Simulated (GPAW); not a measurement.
# The basis that the transmission of a carbon nanotube (3, 3); one C replaced by O needs

Wanted: the zero-bias transmission of a carbon nanotube (3, 3); one C replaced by O on a ladder of levels, with run times.

Program: GPAW 26.7.0. Level of theory: GPAW LCAO, PAW setups; Landauer transmission from Green's functions with principal layers (ASE), zero bias. Results are calculated unless marked as measured.

## (1) Set-up

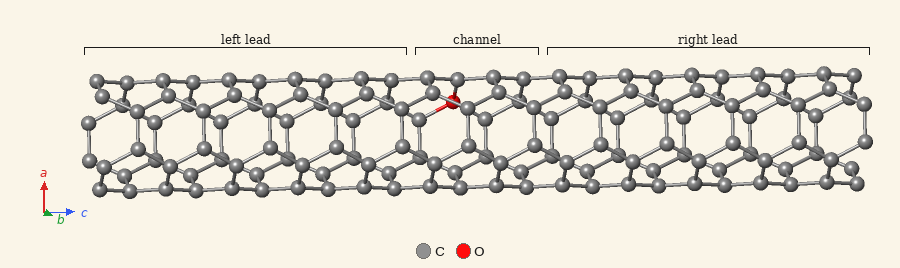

Start, viewed from the side, with the c axis across the page; carbon grey, oxygen red.

The cell holds 144 atoms: 143 C and 1 O. Its edges and angles: a = 12.068 Å, b = 12.068 Å, c = 29.514 Å, α = 90.0°, β = 90.0°, γ = 90.0°. Regions: left lead, 60 atoms (60 C); channel, 24 atoms (23 C and 1 O); right lead, 60 atoms (60 C). Vacuum lies along a and b. The structure is stacked along c, and the current runs across the ab planes.

## (2) Single-zeta polarised basis

The second zeta is dropped, the polarisation orbitals stay.

File run.py:

```python
import json
import numpy as np
from ase import Atoms
from ase.transport.calculators import TransportCalculator
from gpaw import GPAW, FermiDirac
from gpaw.lcao.tools import get_lcao_hamiltonian
from scipy.linalg import eigh

# The junction with lead layers at both ends, along the third cell vector
device = Atoms(
    ['C', 'C', 'C', 'C', 'C', 'C', 'C', 'C', 'C', 'C', 'C', 'C', 'C', 'C', 'C', 'C', 'C', 'C', 'C', 'C', 'C', 'C', 'C', 'C', 'C', 'C', 'C', 'C', 'C', 'C', 'C', 'C', 'C', 'C', 'C', 'C', 'C', 'C', 'C', 'C', 'C', 'C', 'C', 'C', 'C', 'C', 'C', 'C', 'C', 'C', 'C', 'C', 'C', 'C', 'C', 'C', 'C', 'C', 'C', 'C', 'C', 'C', 'C', 'C', 'C', 'C', 'C', 'C', 'C', 'O', 'C', 'C', 'C', 'C', 'C', 'C', 'C', 'C', 'C', 'C', 'C', 'C', 'C', 'C', 'C', 'C', 'C', 'C', 'C', 'C', 'C', 'C', 'C', 'C', 'C', 'C', 'C', 'C', 'C', 'C', 'C', 'C', 'C', 'C', 'C', 'C', 'C', 'C', 'C', 'C', 'C', 'C', 'C', 'C', 'C', 'C', 'C', 'C', 'C', 'C', 'C', 'C', 'C', 'C', 'C', 'C', 'C', 'C', 'C', 'C', 'C', 'C', 'C', 'C', 'C', 'C', 'C', 'C', 'C', 'C', 'C', 'C', 'C', 'C'],
    positions=[
        [4.12267, 6.72967, 0.61488],
        [5.01700, 7.79550, 0.61488],
        [5.01700, 4.27250, 0.61488],
        [6.38720, 4.03090, 0.61488],
        [7.59213, 7.34143, 0.61488],
        [8.06800, 6.03400, 0.61488],
        [4.00000, 6.03400, 1.84463],
        [4.47587, 4.72657, 1.84463],
        [5.68080, 8.03710, 1.84463],
        [7.05100, 7.79550, 1.84463],
        [7.05100, 4.27250, 1.84463],
        [7.94534, 5.33833, 1.84463],
        [4.12267, 6.72967, 3.07439],
        [5.01700, 7.79550, 3.07439],
        [5.01700, 4.27250, 3.07439],
        [6.38720, 4.03090, 3.07439],
        [7.59213, 7.34143, 3.07439],
        [8.06800, 6.03400, 3.07439],
        [4.00000, 6.03400, 4.30415],
        [4.47587, 4.72657, 4.30415],
        [5.68080, 8.03710, 4.30415],
        [7.05100, 7.79550, 4.30415],
        [7.05100, 4.27250, 4.30415],
        [7.94534, 5.33833, 4.30415],
        [4.12267, 6.72967, 5.53390],
        [5.01700, 7.79550, 5.53390],
        [5.01700, 4.27250, 5.53390],
        [6.38720, 4.03090, 5.53390],
        [7.59213, 7.34143, 5.53390],
        [8.06800, 6.03400, 5.53390],
[... 108 atom lines left out ...]
        [4.00000, 6.03400, 28.89927],
        [4.47587, 4.72657, 28.89927],
        [5.68080, 8.03710, 28.89927],
        [7.05100, 7.79550, 28.89927],
        [7.05100, 4.27250, 28.89927],
        [7.94534, 5.33833, 28.89927]],
    cell=[[12.068, 0.0, 0.0], [0.0, 12.068, 0.0], [0.0, 0.0, 29.51415]],
    pbc=True)

# One principal layer of the lead: the first 36 atoms of the device
lead = Atoms(
    ['C', 'C', 'C', 'C', 'C', 'C', 'C', 'C', 'C', 'C', 'C', 'C', 'C', 'C', 'C', 'C', 'C', 'C', 'C', 'C', 'C', 'C', 'C', 'C', 'C', 'C', 'C', 'C', 'C', 'C', 'C', 'C', 'C', 'C', 'C', 'C'],
    positions=[
        [4.12267, 6.72967, 0.61488],
        [5.01700, 7.79550, 0.61488],
        [5.01700, 4.27250, 0.61488],
        [6.38720, 4.03090, 0.61488],
        [7.59213, 7.34143, 0.61488],
        [8.06800, 6.03400, 0.61488],
        [4.00000, 6.03400, 1.84463],
        [4.47587, 4.72657, 1.84463],
        [5.68080, 8.03710, 1.84463],
        [7.05100, 7.79550, 1.84463],
        [7.05100, 4.27250, 1.84463],
        [7.94534, 5.33833, 1.84463],
        [4.12267, 6.72967, 3.07439],
        [5.01700, 7.79550, 3.07439],
        [5.01700, 4.27250, 3.07439],
        [6.38720, 4.03090, 3.07439],
        [7.59213, 7.34143, 3.07439],
        [8.06800, 6.03400, 3.07439],
        [4.00000, 6.03400, 4.30415],
        [4.47587, 4.72657, 4.30415],
        [5.68080, 8.03710, 4.30415],
        [7.05100, 7.79550, 4.30415],
        [7.05100, 4.27250, 4.30415],
        [7.94534, 5.33833, 4.30415],
        [4.12267, 6.72967, 5.53390],
        [5.01700, 7.79550, 5.53390],
        [5.01700, 4.27250, 5.53390],
        [6.38720, 4.03090, 5.53390],
        [7.59213, 7.34143, 5.53390],
        [8.06800, 6.03400, 5.53390],
        [4.00000, 6.03400, 6.76366],
        [4.47587, 4.72657, 6.76366],
        [5.68080, 8.03710, 6.76366],
        [7.05100, 7.79550, 6.76366],
        [7.05100, 4.27250, 6.76366],
        [7.94534, 5.33833, 6.76366]],
    cell=[[12.068, 0.0, 0.0], [0.0, 12.068, 0.0], [0.0, 0.0, 7.37854]],
    pbc=True)

settings = dict(mode='lcao', basis='szp(dzp)', xc='PBE', h=0.18,
                occupations=FermiDirac(0.1), maxiter=250,
                mixer=dict(beta=0.1, nmaxold=8, weight=100.0),
                convergence=dict(density=0.0001))
energies = np.arange(-3, 3 + 1e-9, 0.075)
eta = 0.0001
n1, n2 = 1, 1
# k and -k transmit alike, so half of the mesh across the current serves
mesh = [(i, j) for i in range(n1) for j in range(n2) if (i, j) <= (-i % n1, -j % n2)]
weights = np.array([1 if (i, j) == (-i % n1, -j % n2) else 2 for i, j in mesh]) / (n1 * n2)


def ground_state(atoms, size, txt):
    atoms.calc = GPAW(kpts={'size': size, 'gamma': True}, symmetry={'tolerance': 1e-3}, txt=txt, **settings)
    atoms.get_potential_energy()
    return atoms.calc.get_fermi_level()


def blocks(atoms, fermi, points, nz, cells):
    """H - E_F S and S between cell 0 and the cells above it, at each point across the current."""
    kz = np.arange(nz) / nz
    calc = atoms.calc.fixed_density(kpts=[(*k, z) for k in points for z in kz], symmetry='off', txt=None)
    H, S = get_lcao_hamiltonian(calc)
    H = (H - fermi * S).reshape(len(H), len(points), nz, *S.shape[1:])
    S = S.reshape(H.shape[1:])
    phases = [np.exp(-2j * np.pi * kz * R) / nz for R in cells]
    return [(np.einsum('skzij,z->ksij', H, p), np.einsum('kzij,z->kij', S, p)) for p in phases]


def pair(a, b):
    return np.block([[a, b], [b.T.conj(), a]])


def count_channels(h, s, cells, nk=240):
    """Half the number of times that the lead's bands cross each energy, unfolded to its shortest repeat."""
    b = len(h) // cells
    bands = []
    for k in (np.arange(nk + 1) + 0.5) / nk:
        hk, sk = h[:b, :b].copy(), s[:b, :b].copy()
        for R in range(1, cells):
            phase, block = np.exp(2j * np.pi * k * R), slice(R * b, (R + 1) * b)
            hk += h[:b, block] * phase + (h[:b, block] * phase).T.conj()
            sk += s[:b, block] * phase + (s[:b, block] * phase).T.conj()
        w, u = eigh(sk)
        x = u[:, w > 1e-5] / w[w > 1e-5]**0.5  # drop near-dependent combinations
        bands.append(np.r_[eigh(x.T.conj() @ hk @ x, eigvals_only=True), [1e9] * (w <= 1e-5).sum()])
    below = np.array(bands)[:, :, None] < energies
    return (below[1:] != below[:-1]).sum((0, 1)) / 2


fermi_lead = ground_state(lead, (1, 1, 15), 'lead.txt')
fermi_device = ground_state(device, (1, 1, 3), 'device.txt')
T, channels, eigen, tail, misfit, shifts = [], [], [], 0.0, 0.0, []
for first in range(0, len(mesh), 5):
    points = [(i / n1, j / n2) for i, j in mesh[first:first + 5]]
    (H0k, S0k), (H1k, S1k), (H2k, _) = blocks(lead, fermi_lead, points, 5, range(3))
    [(Hk, Sk)] = blocks(device, fermi_device, points, 2, [0])
    tail = max(tail, abs(H2k).max())
    for H0, S0, H1, S1, H, S in zip(H0k, S0k, H1k, S1k, Hk, Sk):
        n = len(S0)
        # Shift the lead onto the potential of the device's first layer
        shift = ((H[:, 0, 0] - H0[:, 0, 0]) / S0[0, 0]).real.mean()
        shifts.append(shift)
        misfit = max(misfit, abs(H[:, :n, :n] - H0 - shift * S0).max())
        Tk, Ck, Ek = [], [], []
        for s in range(len(H)):
            t = s % len(H0)  # a lead without moments serves both spins
            h1, s1 = pair(H0[t] + shift * S0, H1[t] + shift * S1), pair(S0, S1)
            leads = dict(h1=h1, s1=s1, energies=energies, eta=eta, eta1=eta, eta2=eta)
            calc = TransportCalculator(h=H[s], s=S, eigenchannels=3, **leads)
            Tk.append(calc.get_transmission())
            Ek.append(np.sort(calc.eigenchannels_ne, axis=0)[::-1])
            Ck.append(count_channels(h1, s1, 6))
        T.append(Tk)
        channels.append(Ck)
        eigen.append(Ek)
T, channels = np.array(T), np.array(channels)
mean, open_channels = np.einsum('kse,k->se', T, weights), np.einsum('kse,k->se', channels, weights)

print(f'basis functions: device {len(S)}, principal layer {n}')
print(f'Fermi level: lead {fermi_lead:.4f} eV, device {fermi_device:.4f} eV; lead shifted by {np.mean(shifts):.4f} eV')
print(f'largest coupling past the next layer {tail:.2e} eV, largest misfit of the first layer {misfit:.3f} eV')
print('  E-E_F (eV)   ' + 'T (one spin)  channels')
for e, t, c in zip(energies, mean.T, open_channels.T):
    print(f'{e:10.3f}  ', *[f'{x:11.4e}' for x in t], *[f'{x:9.4f}' for x in c])

kT = 8.617333e-5 * 77
fine = np.linspace(energies[0], energies[-1], 4001)
both = np.exp(np.interp(fine, energies, np.log(np.maximum(mean.sum(0) * 2 / len(mean), 1e-30))))
fermi = lambda mu: 1 / (1 + np.exp(np.clip((fine - mu) / kT, -200, 200)))
slope = fermi(0) * (1 - fermi(0)) / kT
G = np.trapezoid(both * slope, fine) / 2
seebeck = -np.trapezoid(both * slope * fine, fine) / (2 * G * 77) * 1e6
print(f'conductance at 77 K: {G:.5g} G0 a cell; thermopower {seebeck:.4g} uV/K')
bias = [0.1, 0.2, 0.5, 1.0, 1.5, 2.0]
current = [38.74 * np.trapezoid(both * (fermi(V / 2) - fermi(-V / 2)), fine) for V in bias]
for V, I in zip(bias, current):
    print(f'current from the zero-bias T(E) at {V} V: {I:.5g} uA')
zero = abs(energies).argmin()
json.dump(dict(energies=energies.tolist(), T=mean.tolist(), channels=open_channels.tolist(), G=G, seebeck=seebeck,
               bias=bias, current=current, tail=tail, misfit=misfit, shift=np.mean(shifts), n_device=len(S), n_lead=n,
               fermi=[fermi_lead, fermi_device], energy=device.get_potential_energy(),
               moments=device.get_magnetic_moments().tolist(), mesh=mesh, weights=weights.tolist(),
               T_k=T[:, :, zero].tolist(), eigen=np.array(eigen[0]).tolist()), open('result.json', 'w'))
```

Started as:

```bash
$ OMP_NUM_THREADS=1 OPENBLAS_NUM_THREADS=1 python run.py
```

The log of the run:

```text
basis functions: device 1296, principal layer 324
Fermi level: lead -2.5857 eV, device -2.5338 eV; lead shifted by -0.0020 eV
largest coupling past the next layer 3.13e-15 eV, largest misfit of the first layer 0.025 eV
  E-E_F (eV)   T (one spin)  [channel counts left out]
    -3.000    3.9954e+00
    -2.925    3.9683e+00
    -2.850    3.9354e+00
    -2.775    3.8937e+00
    -2.700    3.8412e+00
    -2.625    3.7723e+00
    -2.550    3.6781e+00
    -2.475    3.5415e+00
    -2.400    3.3264e+00
    -2.325    2.9354e+00
    -2.250    2.0243e+00
    -2.175    9.9643e-01
    -2.100    9.9297e-01
    -2.025    9.8844e-01
    -1.950    9.8232e-01
    -1.875    9.7364e-01
[...]
2.475    3.6547e+00
     2.550    3.5868e+00
     2.625    3.5049e+00
     2.700    3.4054e+00
     2.775    3.2855e+00
     2.850    3.1458e+00
     2.925    2.9963e+00
     3.000    2.8661e+00
conductance at 77 K: 1.2903 G0 a cell; thermopower -2.737 uV/K
current from the zero-bias T(E) at 0.1 V: 10.041 uA
current from the zero-bias T(E) at 0.2 V: 20.218 uA
current from the zero-bias T(E) at 0.5 V: 51.567 uA
current from the zero-bias T(E) at 1.0 V: 107.13 uA
current from the zero-bias T(E) at 1.5 V: 153.03 uA
current from the zero-bias T(E) at 2.0 V: 232.1 uA
```

Run time: 24 min. Hardware: 1 thread of Arm Neoverse V1, shared host; peak memory 3 GiB.

This step gave:

* conductance: 1.290 G₀
* thermopower: -2.737 μV/K
* largest coupling past the next principal layer: 3.13e-15 eV
* largest misfit of the first principal layer: 0.02523 eV
* shift that aligns the lead: -0.002023 eV
* basis functions of the junction: 1296
* basis functions of a principal layer: 324
* transmission at the Fermi level (one spin): 1.288

One spin. The transmission, zone mean by energy, zero at the Fermi level:

```tsv
energy (eV)	transmission, zone mean
-3.000	4.00
-2.475	3.54
-2.025	0.988
-1.500	0.553
-0.975	1.39
-0.525	1.12
0.000	1.29
0.375	1.89
0.525	1.70
0.975	3.66
1.125	3.96
1.500	3.93
2.025	3.89
2.475	3.65
3.000	2.87
```

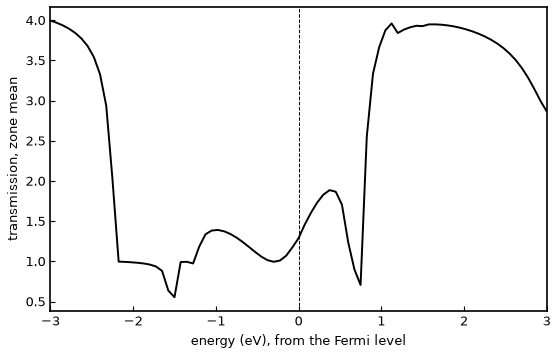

Transmission, zone mean against energy.

Not self-consistent under bias; the bias window is split evenly. Table of current through one cell, from the zero-bias transmission by bias:

```tsv
bias (V)	current through one cell, from the zero-bias transmission (μA)
0.100	10.0
0.200	20.2
0.500	51.6
1.000	107
1.500	153
2.000	232
```

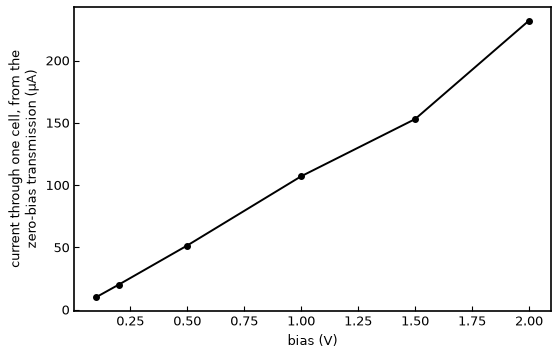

Current through one cell, from the zero-bias transmission against bias.

Table of transmission of the three most open eigenchannels by energy, zero at the Fermi level:

```tsv
energy (eV)	channel 1	channel 2	channel 3
-3.0000	0.998	0.996	0.973
-2.7750	0.999	0.994	0.962
-2.4750	0.999	0.954	0.898
-2.2500	0.999	0.474	0.395
-2.0250	0.988	1.6e-11	1.3e-11
-1.7250	0.937	0	0
-1.5000	0.553	0	0
-1.2750	0.973	7.1e-10	0
-0.9750	0.979	0.411	0
-0.7500	0.986	0.309	0
-0.5250	0.991	0.126	0
-0.2250	0.995	0.0152	0
0.0000	0.998	0.290	0
0.2250	0.993	0.738	0
0.5250	0.944	0.760	1.0e-10
0.7500	0.703	0.00265	3.2e-6
0.9750	0.997	0.959	0.847
1.2750	0.998	0.992	0.929
1.5000	0.997	0.995	0.959
1.7250	0.996	0.981	0.961
2.0250	0.997	0.965	0.953
2.2500	0.997	0.960	0.948
2.4750	0.997	0.951	0.943
2.7750	0.998	0.937	0.926
3.0000	0.997	0.931	0.878
```

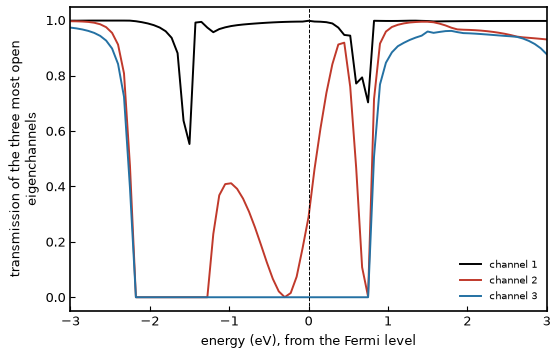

Transmission of the three most open eigenchannels, plotted against energy.

Couplings past the next layer reach 3.1e-15 eV, small enough to drop; the matrix elements of the cell's first layer differ from the bulk lead's by up to 0.025 eV. That layer keeps its own values in the calculation, and only beyond it is the lead taken as perfect.

## (3) GPAW, sz, basis sz(dzp)

The minimal basis is the cheapest rung: no second zeta and no polarisation.

run.py: that of step 2 with these lines changed.

```diff
@@ -95,3 +95,3 @@
 
-settings = dict(mode='lcao', basis='szp(dzp)', xc='PBE', h=0.18,
+settings = dict(mode='lcao', basis='sz(dzp)', xc='PBE', h=0.18,
                 occupations=FermiDirac(0.1), maxiter=250,
```

The log of the run:

```text
basis functions: device 576, principal layer 144
Fermi level: lead -3.6605 eV, device -3.5833 eV; lead shifted by -0.0041 eV
largest coupling past the next layer 3.93e-15 eV, largest misfit of the first layer 0.030 eV
  E-E_F (eV)   T (one spin)  [channel counts left out]
    -3.000    3.8991e+00
    -2.925    3.8582e+00
    -2.850    3.8078e+00
    -2.775    3.7440e+00
    -2.700    3.6619e+00
    -2.625    3.5529e+00
    -2.550    3.4027e+00
    -2.475    3.1841e+00
    -2.400    2.8485e+00
    -2.325    2.2932e+00
    -2.250    1.3473e+00
    -2.175    9.9640e-01
    -2.100    9.9291e-01
    -2.025    9.8768e-01
    -1.950    9.7936e-01
    -1.875    9.6423e-01
[...]
2.475    3.7323e+00
     2.550    3.6675e+00
     2.625    3.5865e+00
     2.700    3.4860e+00
     2.775    3.3642e+00
     2.850    3.2237e+00
     2.925    3.0769e+00
     3.000    2.9495e+00
conductance at 77 K: 1.0804 G0 a cell; thermopower -1.47 uV/K
current from the zero-bias T(E) at 0.1 V: 8.3927 uA
current from the zero-bias T(E) at 0.2 V: 16.864 uA
current from the zero-bias T(E) at 0.5 V: 43.367 uA
current from the zero-bias T(E) at 1.0 V: 93.112 uA
current from the zero-bias T(E) at 1.5 V: 139.49 uA
current from the zero-bias T(E) at 2.0 V: 182.1 uA
```

Wall time 4.5 min (1 thread); peak memory 2.4 GiB.

This step gave:

- conductance: 1.080 G₀
- largest coupling past the next principal layer: 3.93e-15 eV
- largest misfit of the first principal layer: 0.02978 eV
- shift that aligns the lead: -0.004145 eV
- basis functions of the junction: 576
- basis functions of a principal layer: 144
- transmission at the Fermi level (one spin): 1.079

One spin. Table of transmission, zone mean by energy, zero at the Fermi level:

```tsv
energy (eV)	transmission, zone mean
-3.0000	3.90
-2.7750	3.74
-2.4750	3.18
-2.2500	1.35
-2.0250	0.988
-1.7250	0.751
-1.5000	0.997
-1.2750	1.36
-1.1250	1.45
-0.9750	1.43
-0.7500	1.31
-0.5250	1.15
-0.2250	0.997
0.0000	1.08
0.2250	1.34
0.4500	1.60
0.5250	1.57
0.7500	0.918
0.9750	0.483
1.0500	1.13
1.2750	3.16
1.5000	3.78
1.7250	3.90
1.8750	3.92
2.0250	3.92
2.2500	3.86
2.4750	3.73
2.7750	3.36
3.0000	2.95
```

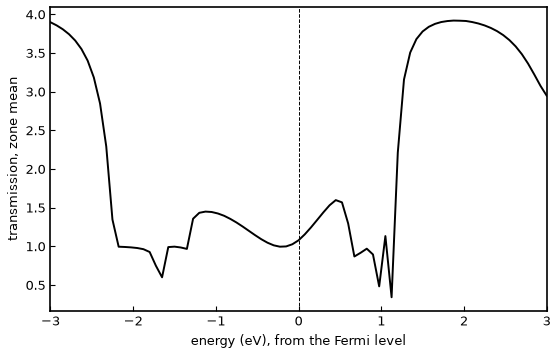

Transmission, zone mean against energy.

Not self-consistent under bias; the bias window is split evenly. Current through one cell, from the zero-bias transmission against bias:

```tsv
bias (V)	current through one cell, from the zero-bias transmission (μA)
0.100	8.39
0.200	16.9
0.500	43.4
1.000	93.1
1.500	139
2.000	182
```

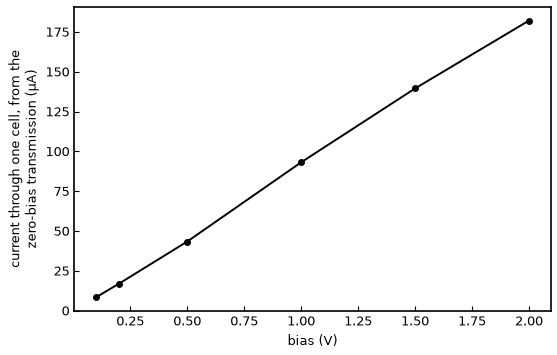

Current through one cell, from the zero-bias transmission, plotted against bias.

The transmission of the three most open eigenchannels by energy, zero at the Fermi level:

```tsv
energy (eV)	channel 1	channel 2	channel 3
-3.000	0.997	0.992	0.963
-2.475	0.999	0.866	0.823
-2.025	0.988	7.5e-12	5.7e-12
-1.500	0.997	0	0
-0.975	0.987	0.439	0
-0.525	0.993	0.152	0
0.000	0.997	0.0821	0
0.525	0.795	0.775	0
0.975	0.245	0.238	1.8e-8
1.500	0.998	0.974	0.914
2.025	0.995	0.970	0.960
2.475	0.997	0.956	0.953
3.000	0.998	0.949	0.902
```

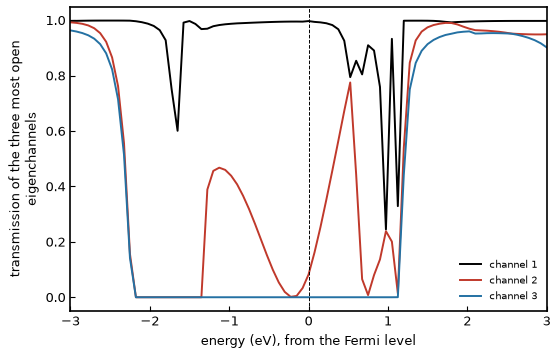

Transmission of the three most open eigenchannels against energy.

At the Fermi level the transmission is 1.08. The current reaches 182 μA at 2 V, close to what the ratio of current to bias at 0.1 V would give.

[end of part 1 of 2]

[Logs are printed without paths, hosts, clocks, repeated set-up lines and the standing remarks that a program may print on its own settings, such as how far it seeks lower states.]

[Hosts, paths, dates, database ids (printed as entryN), source tags and the programs' standing remarks are cut or masked in the printed files.]
